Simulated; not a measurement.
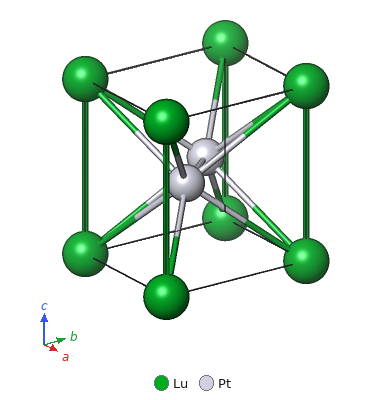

Drawn in the ball-and-stick manner and seen slightly off an axis. One conventional unit cell is framed, with atoms on its boundary repeated. Cell: a = 4.43 Å, b = 4.43 Å, c = 3.54 Å, α = 90.00°, β = 90.00°, γ = 120.00°.

The cell started as a structure type filled with these elements by a generator (whether the compound takes this form wasn't checked). Earlier steps of the study, as a rule a relaxation of our own, may have changed the cell and positions, so they can lie some per cent off the listed ones. It was run through an electronic-structure code as a DFT input.

Characterise what is shown.

Its composition is LuPt₂. Its lattice is primitive hexagonal, its space group P6/mmm (No. 191). The structure type is AlB₂ type. It has 3 atoms to the cell (1 Lu, 2 Pt). Neighbours within bonding distance: Lu 14 and Pt 9.

The calculation used DFT PBE, scalar-relativistic, plane waves, PAW, with wavefunction cutoff 420 eV, 12×12×14 k-points, Gaussian smearing of 0.1 eV, no spin polarisation.

What is the electronic character?

A metal: bands cross the Fermi level.

What does a Bader analysis give?

Lu +1.78 e; Pt -0.89 e.

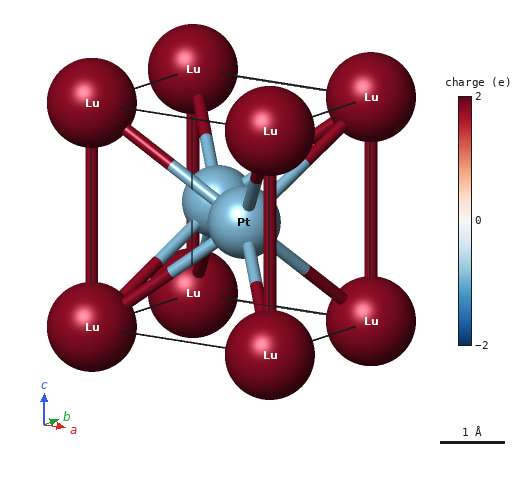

The atoms coloured by those charges. The run's cell of 3 atoms is drawn.

Can this geometry be taken as optimised?

Yes. All forces vanish to within 0.01 eV/Å. The pressure is 0.0 GPa, close to zero.

Timing: the PBE single point behind this (3 atoms in its input) took 2.2 min of wall time on one thread of Intel Xeon at 2.5 GHz (Skylake/Cascade Lake), with a peak memory of 0.64 GiB. The command was `dft run input.yaml --threads 1 --pin off --max-ram 2560MiB --backend cpu --events-out ev --progress --plain --runs-dir out`. The host was shared with other jobs. The program was a development build.
